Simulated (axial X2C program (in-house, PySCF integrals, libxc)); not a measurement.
Run report: RhSi⁻, relativistic diatomic calculation

RhSi⁻, single determinant with M_S = 0 and |Λ| = 0. Computed at this level: BHandHLYP, spin-free X2C-1e, Rh dyall-acv3z, Si dyall-av3z (cores contracted) (axial X2C program (in-house, PySCF integrals, libxc)).

**Input file**
```
{"zs": [45, 14], "q": -1, "bas": ["dyall-acv3z", "dyall-av3z"], "levels": ["PBE0", "HF", "BHandHLYP"], "cc": true, "r0": 2.41, "thr": -2.0, "nmax": 90, "npts": 10, "nst": 2, "ntry": 6}
```

The line is the task of a batch: nuclear charges, charge, bases, the levels to run, a first guess of the distance and further settings. This report covers BHandHLYP without spin-orbit coupling. The log is that of the reference distance 2.044 Å.

Hardware: 1 thread of Arm Neoverse V1, 24 GiB of memory available, shared host.

The run was one of a batch that the task file lists, launched with:
```bash
python <driver script> task.json out
```

**The program's output**
```
spin-free X2C-1e  BHandHLYP
basis functions 221  fitting functions 1066  grid points 5079
iter        total energy     max residual
   1      -5073.764155713     1.58e-01
   2      -5073.766012000     7.17e-03
   3      -5073.766735070     4.86e-02
   4      -5073.766905038     1.06e-03
   5      -5073.766909969     2.32e-03
   6      -5073.766913032     3.05e-04
   7      -5073.766913422     4.03e-04
   8      -5073.766913525     2.87e-05
   9      -5073.766913542     4.96e-05
  10      -5073.766913544     4.06e-06
converged
one-electron -7337.20938188  Coulomb 2261.41004124  exact exchange -78.97672163  xc functional -82.09341628  nuclear repulsion 163.10256501
```

**The points of the curve**

```csv
R (Å),E (hartree),"dipole (D; origin at the first atom, positive when the second is positive)",highest filled (eV),lowest empty (eV)
1.921,−5073.761735,−2.72,−0.04,1.84
1.983,−5073.766492,−3.08,−0.06,1.84
2.044,−5073.766914,−3.44,−0.09,1.84
2.115,−5073.763315,−3.87,−0.12,1.84
2.187,−5073.756532,−4.30,−0.15,1.84
```

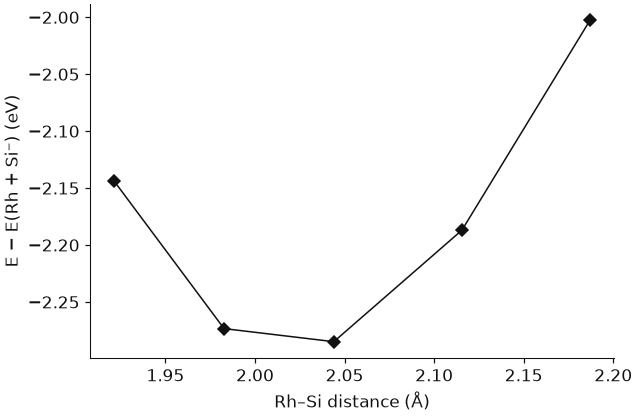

Figure 1. Energy at 5 bond lengths, for one set of occupations held fixed; the line joins the points. A polynomial of degree 3 through 5 points gives rₑ = 2.020 Å, ωₑ = 571.7 cm⁻¹ and Bₑ = 0.1879 cm⁻¹. The minimum lies 2.29 eV below Rh + Si⁻, each computed as one determinant at the same level.

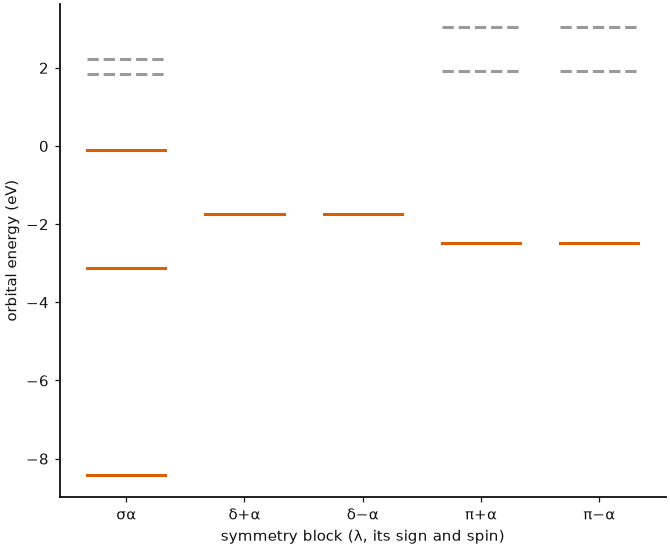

Figure 2. Orbital energies near the frontier at 2.04 Å, filled (solid) and empty (dashed); a label such as π−α means λ = −1 and α spin, and the β levels equal the α ones. The highest filled orbital (σα; 44 % Si p, 37 % Rh s) lies at −0.09 eV, the lowest empty one (σα; 89 % Rh p, 8 % Rh s) at 1.84 eV.

**Results in brief**

- outcome: converged
- bond length rₑ: 2.020 Å
- ωₑ: 571.7 cm⁻¹
- energy at the minimum: −5073.76719 hartree
- depth below the fragments: 2.29 eV
- wall time: 8.2 s
- peak memory: 0.9 GiB

**Notes**

To bear in mind: 5 of the 10 points asked for were kept.
